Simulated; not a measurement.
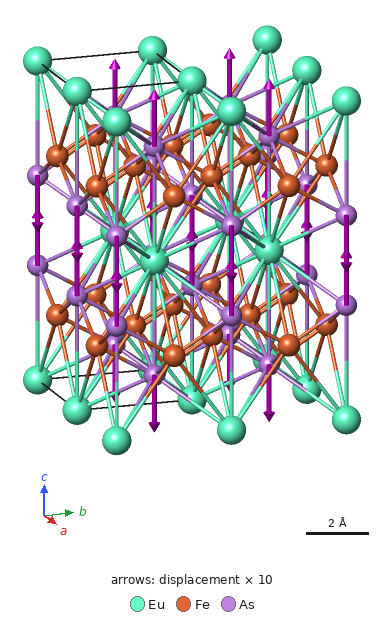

A relaxation of crystalline EuFe₂As₂ (built on the ThCr2Si2 type). The starting structure is drawn; purple arrows show the displacements (the part carried along by the change of the cell is left out), magnified 10 times.

Style: ball-and-stick. Shown: the conventional cell (2 times the calculation's cell), repeated 2 × 2 × 1 with one cell outlined, slightly off an axis. Lengths and directions refer to the drawn axes.

These are results of an electronic-structure code, DFT r2SCAN, scalar-relativistic, plane waves, PAW, not measurements. Set-up: plane-wave cutoff 500 eV; k-point mesh 10 × 10 × 10; occupations gaussian; smearing width 0.05 eV; collinear spin; cell relaxed at fixed volume; force threshold 0.02 eV/Å; at most 40 steps.

**Which element moves most?**

Arsenic: up to 0.19 Å, against 0.00 Å for iron.

**What happened in the run?**

After 6 accepted moves (7 points after the start) the energy has fallen by 94.5 meV per atom. Largest force component: 1.7 eV/Å at the start, 0.0023 eV/Å at the end. The pressure goes from 7.60 to 6.55 GPa. The SCF was repeated once at an unchanged geometry on a basis and grid sized afresh for the cell, which shifted the energy by 0.4 meV per atom at most. The largest moves relative to the cell, 0.19 Å, are those of As atoms. Fe and Eu stay in place. The drawn cell changes at constant volume: a = b 3.969 → 3.791 Å (−4.5 %), c 10.808 → 11.845 Å (+9.6 %). Some distances before and after: As–Eu 3.882 → 4.449 Å, Eu–Fe 3.352 → 3.516 Å, As–Eu 3.193 → 3.059 Å, As–Fe 2.309 → 2.410 Å. The space group stays I4/mmm (No. 139).

Limits of the set-up: 4f states are treated without a Hubbard U.

Cost: the r2SCAN fixed-volume relaxation behind this (5 atoms in its input) took 7.9 min of wall time on 4 threads of Arm Neoverse V2, with a peak memory of 1.7 GiB. The command was `dft run input.yaml --threads 4 --pin off --max-ram 7168MiB --backend cpu --events-out ev --progress --plain --runs-dir out`. The host was shared, and the program was a development build.
